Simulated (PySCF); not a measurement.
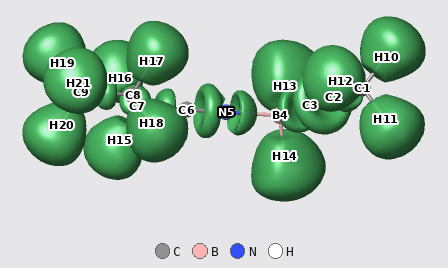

Figure. C$_{7}$H$_{12}$BN (SMILES CC#C[BH2-][N+]#CCCC). Isosurface of the ELF at 0.8 (green), seen from one side. Core shells and regions of very low density are left out.

Geometry: PBE0-D3(BJ)/def2-SVP.

These are results of PySCF 2.14.0, PBE0/pcSseg-1, SCF density, gas phase, non-relativistic, not measurements.

```xyz
21

C     4.2650    1.1644    0.5771
C     3.3832    0.1042    0.1128
C     2.6614   -0.7952   -0.2821
B     1.7407   -1.9539   -0.7910
N     0.2629   -1.5139   -0.5781
C    -0.8217   -1.1711   -0.4128
C    -2.1744   -0.6973   -0.1850
C    -2.2111    0.6950    0.4567
C    -3.6354    1.1680    0.6880
H     4.9139    1.5350   -0.2334
H     4.9202    0.8181    1.3933
H     3.6930    2.0261    0.9589
H     1.8234   -2.1730   -1.9941
H     1.8431   -2.9966   -0.1548
H    -2.6881   -1.4371    0.4522
H    -2.6999   -0.6972   -1.1550
H    -1.6706    1.4019   -0.1926
H    -1.6560    0.6645    1.4077
H    -4.1985    1.2295   -0.2564
H    -4.1821    0.4883    1.3603
H    -3.6442    2.1672    1.1463
```

Question: Where are the electrons localised?

Answer: The ELF exceeds this value in one region between bonded B–C atoms (shared pairs), one region between bonded B–N atoms (shared pairs), five regions between bonded C–C atoms (shared pairs), one region between bonded C–N atoms (shared pairs) and twelve regions around hydrogen nuclei.

Values along some short contacts:
C–N (1.15 Å): the ELF peaks at about 0.85 between the atoms: a short, multiple covalent bond. C–C (1.22 Å): the ELF peaks at about 0.85 between the atoms: a multiple bond.

Timing: the PBE0/pcSseg-1 NMR shielding run behind this (21 atoms in its input) took 2.3 min (wall time) on one thread of Intel Xeon at 2.5 GHz, with a peak memory of 0.97 GiB. The host was shared, so the time is rough.
